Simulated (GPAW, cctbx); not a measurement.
# BAs: does the functional change the density? PBE, LDA, revPBE and r²SCAN

BAs, cubic, space group F4̄3m (No. 216), a = 4.815 Å. The same cell was run with PBE, LDA, revPBE and r²SCAN in GPAW, and the bars show how far three structure factors of the conventional cell lie from those by PBE. The geometry is the one relaxed with PBE. Core electrons are frozen as in free atoms, for r²SCAN as in those by PBE.

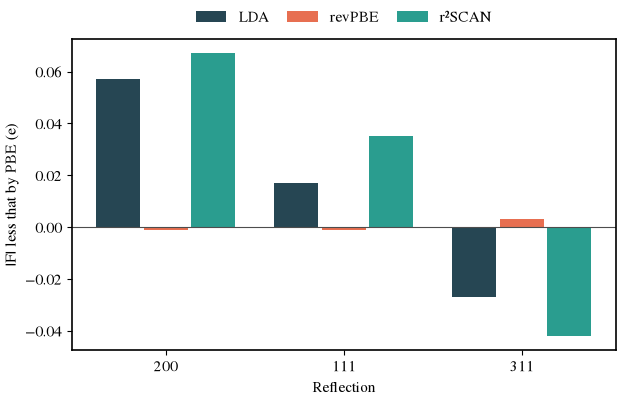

| functional | F(200) (e) | F(111) (e) | F(311) (e) |
| --- | --- | --- | --- |
| PBE | 92.693 | 109.327 | 85.172 |
| LDA | 92.750 | 109.344 | 85.145 |
| revPBE | 92.692 | 109.326 | 85.175 |
| r²SCAN | 92.760 | 109.362 | 85.130 |

The largest difference is 0.067 e, by r²SCAN on 200. For comparison, bonding itself changes |F| of 200 by −0.545 e with PBE, so the choice of functional is a small correction to it.

Values given without a source come from calculations.

Run times and hardware (BAs), on shared hosts:

| program | run | level | atoms | k-mesh | cutoff | hardware | runs | wall time |
| --- | --- | --- | --- | --- | --- | --- | --- | --- |
| GPAW | SCF and density | PBE | 2 | 7×7×7 | 550 eV | 4 MPI ranks of Arm Neoverse V2 | 1 | 3.5 s |
| cctbx | structure factors | – | – | – | – | 1 thread of Arm Neoverse V2 | 4 | 0.24 to 0.28 s each |
| GPAW | SCF and density | LDA | 2 | 7×7×7 | 550 eV | 4 MPI ranks of Arm Neoverse V2 | 1 | 3.2 s |
| GPAW | SCF and density | revPBE | 2 | 7×7×7 | 550 eV | 4 MPI ranks of Arm Neoverse V2 | 1 | 3.5 s |
| GPAW | SCF and density | r2SCAN | 2 | 7×7×7 | 550 eV | 4 MPI ranks of Arm Neoverse V2 | 1 | 4.9 s |

Each time is that of one step. Some steps read the files of earlier runs, which need not all be listed here.
